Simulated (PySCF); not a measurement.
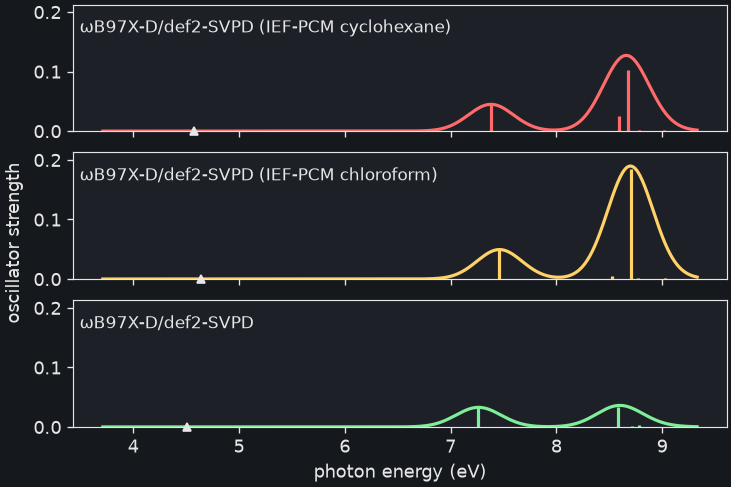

Vertical TDDFT spectra of C₃H₆O (acetone), SMILES CC(C)=O at one geometry and several levels (PySCF 2.14.0, at a PBE0-D3(BJ)/def2-SVP geometry (no frequency check)); sticks with Gaussians of 1/e half-width 0.30 eV, the triangle marks S1, which has the same leading orbital pair at all these levels. Only the lowest states were computed, so the high end is incomplete.

> Order the levels by their S1 energy.

From lowest to highest: ωB97X-D/def2-SVPD 4.51 eV, ωB97X-D/def2-SVPD (IEF-PCM cyclohexane) 4.58 eV, ωB97X-D/def2-SVPD (IEF-PCM chloroform) 4.64 eV; a spread of 0.12 eV.

Limits of at least one run: core orbitals are frozen in the response.

Time and hardware: 3 timed runs behind this (TDDFT wB97X-D/def2-SVPD; inputs of 10 atoms) needed 20 to 25 s of wall time each, on one thread of Intel Xeon at 2.5 GHz. The hosts were shared with other jobs.
